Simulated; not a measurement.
# Ag(100) + 3 layers Fe(100) / 5.0 Å vacuum / Ag(100) under bias, part 2 of 2

What do a few layers of another metal do to the tunnel current? Case: Ag(100) + 3 layers Fe(100) / 5.0 Å vacuum / Ag(100).

unnamed code; plane-wave DFT, PBE, PAW files, collinear spin; density and current solved under bias between two reservoirs (Landauer), atoms on ideal sites.

So far: Starting point; The bias sweep.

## 2. The bias sweep (continued)

Open channels of the leads at 0 V, zone mean against energy, zero at the Fermi level:

```tsv
energy (eV)	channels left up	channels_left down	channels right up	channels_right down
-0.288	0.923	0.923	0.923	0.923
-0.252	0.923	0.923	0.923	0.923
-0.216	0.923	0.923	0.923	0.923
-0.180	0.923	0.923	0.923	0.923
-0.144	0.883	0.883	0.883	0.883
-0.108	0.883	0.883	0.883	0.883
-0.072	0.883	0.883	0.883	0.883
-0.036	0.923	0.923	0.923	0.923
0.000	0.923	0.923	0.923	0.923
0.036	0.923	0.923	0.923	0.923
0.072	0.923	0.923	0.923	0.923
0.108	0.903	0.903	0.923	0.923
0.144	0.883	0.883	0.883	0.883
0.180	0.923	0.883	0.883	0.883
0.216	0.923	0.923	0.923	0.923
0.252	0.923	0.923	0.923	0.923
0.288	0.923	0.923	0.923	0.923
```

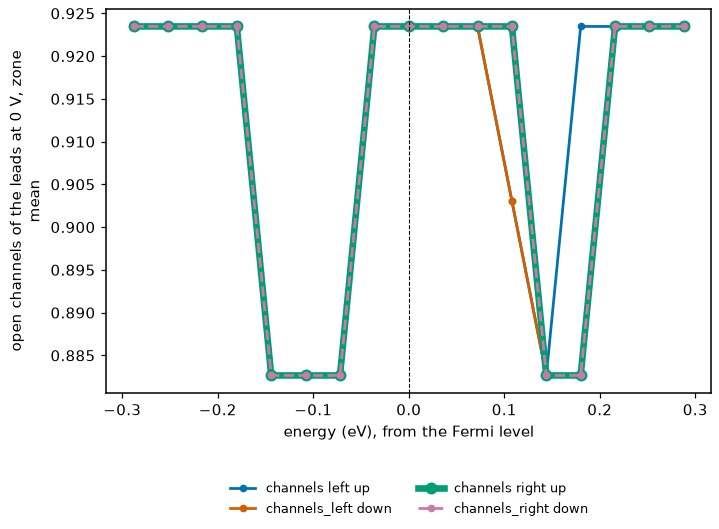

Open channels of the leads at 0 V, zone mean, plotted against energy.

Hartree potential energy less that at 0 V, planar mean against z:

```tsv
z (Å)	0.5 V (eV)	-0.5 V (eV)	1 V (eV)	-1 V (eV)
0	-0.0146	0.0176	-0.0327	0.0326
10	0.232	-0.235	0.463	-0.468
20	0.220	-0.221	0.441	-0.439
30	0.224	-0.226	0.450	-0.452
40	-0.247	0.243	-0.492	0.483
50	-0.248	0.245	-0.497	0.489
60	-0.265	0.260	-0.531	0.520
```

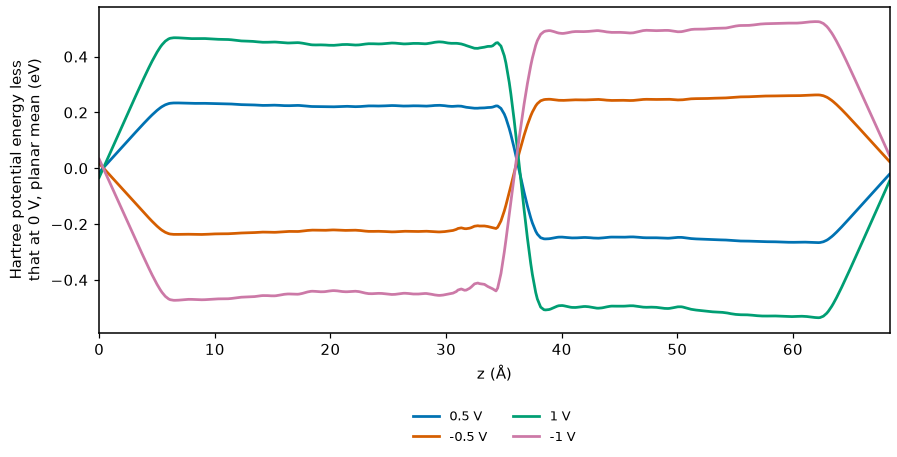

Hartree potential energy less that at 0 V, planar mean against z.

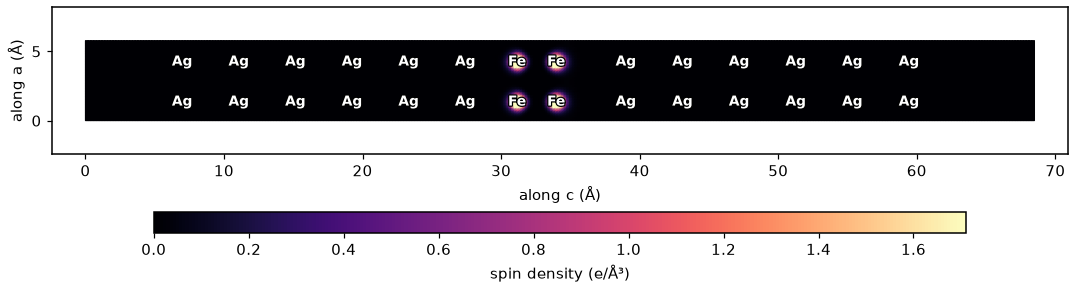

Spin density in the ca plane at fractional y = 0.000, with atoms of Ag and Fe within 0.2 Å of it. The map starts off the cell's origin, so that atoms lie inside it.

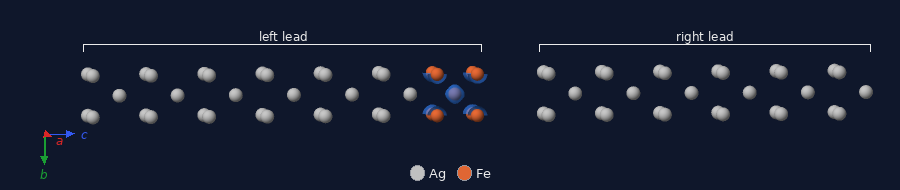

Surface of spin density = 0.59 e/Å³, which holds about 70 % of the integral of its size.

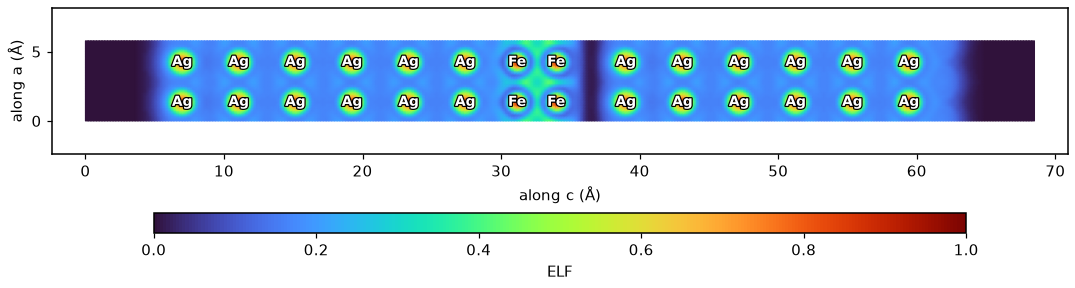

ELF in the ca plane at fractional y = 0.000, with atoms of Ag and Fe within 0.2 Å of it. It is the smooth field of the valence electrons, not physical close to the nuclei. The map starts off the cell's origin, so that atoms lie inside it.

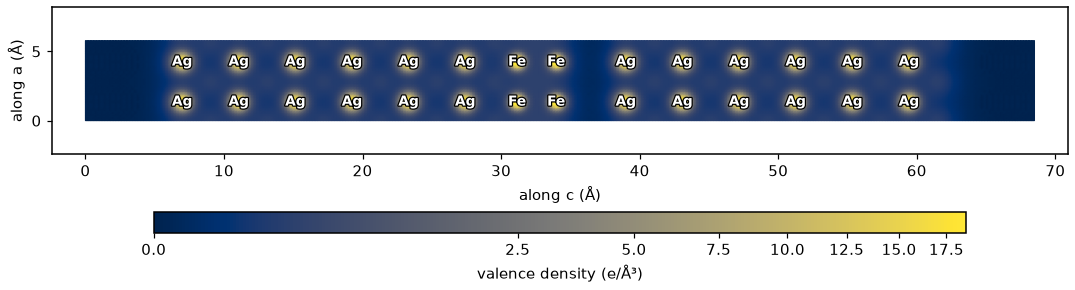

Valence density in the ca plane at fractional y = 0.000, with atoms of Ag and Fe within 0.2 Å of it. It is the smooth field of the valence electrons, not physical close to the nuclei. The map starts off the cell's origin, so that atoms lie inside it. The colour scale is stretched toward low values.

The biased cycles converged, and the potential of a lead differs from one period to the next by at most 94 meV, more than the few hundredths of an eV wanted.

By hand: at 1 V the transmission averages 0.0640 per spin between −V/2 and V/2, so I ≈ G0 T V = 7.748×10⁻⁵ S × 0.0640 × 1 V = 5.0e-6 A, against 5.0e-6 A from the program's sum.

## 3. Slope of the curve

This step: plane-wave DFT, PBE, PAW files, collinear spin; density and current solved under bias between two reservoirs (Landauer), differences of the sweep.

Table of dI/dV by differences by bias:

```tsv
bias (V)	dI/dV by differences (G0 a cell)
-0.750	0.0773
-0.250	0.0793
0.250	0.0664
0.750	0.0619
```

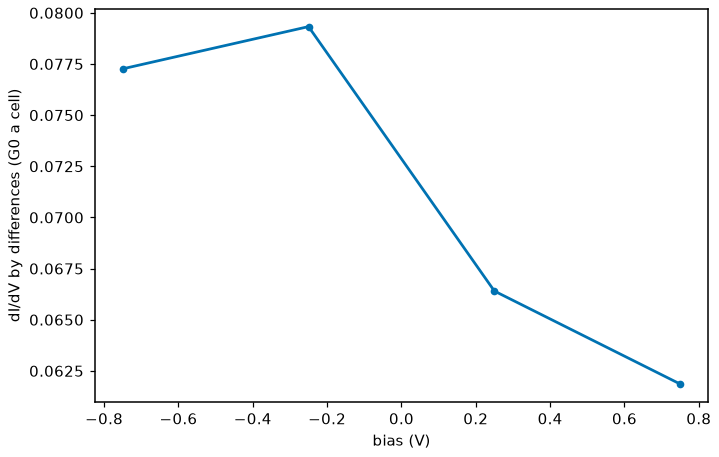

dI/dV by differences against bias.

Rectification, by row:

```tsv
|V| (V)	I(+V) / |I(-V)|
0.5	0.8371
1	0.8191
```

## 4. Summary of results

| Item | Value |
| --- | --- |
| conductance at 0 V | 7.3e13 S/m² |
| current density at -1 V | -7.27e13 A/m² |
| current density at -0.5 V | -3.68e13 A/m² |
| current density at 0.5 V | 3.08e13 A/m² |
| current density at 1 V | 5.95e13 A/m² |
| voltage drop at 1 V | 0.939 V |

What this shows: The junction passes 6.0e13 A/m² at 1 V and has a conductance of 7.3e13 S/m² at 0 V. With 0.079 G0 per surface cell the junction lies between tunnelling and contact. 93.9 % of the bias falls between the cuts in the two leads at 1 V, the rest at the reservoirs. From 0.5 to 1 V in size, I/V changes by a factor of 0.97 on the positive branch (near linear) and 0.99 on the negative one (near linear). At ±1 V the current is 1.2 times larger when the upper lead has the higher Fermi level, and the half mesh gives the same sense (1.1). The leads' potential fails to repeat by up to 94 meV, more than the few hundredths of an eV wanted. On every other k-point the current differs by up to 12 % (at 0.5 V), so the mesh isn't converged. One magnetic start was tried, and the two spins conduct in parallel without mixing. Fe(100) is stretched by 0.80 % in plane to fit Ag(100), at its own atomic volume.

Measured cost of a run of the study that this comes from (SCF and current under bias, PBE, spin-polarised, FeAg8, 27 atoms, k-mesh 7×7×1, cutoff 420 eV): 36 min on 4 threads of Arm Neoverse V2, shared host.

[Logs are printed without paths, hosts, clocks, repeated set-up lines and the standing remarks that a program may print on its own settings, such as how far it seeks lower states.]

[Hosts, paths, dates, database ids (printed as entryN), source tags and the programs' standing remarks are cut or masked in the printed files.]
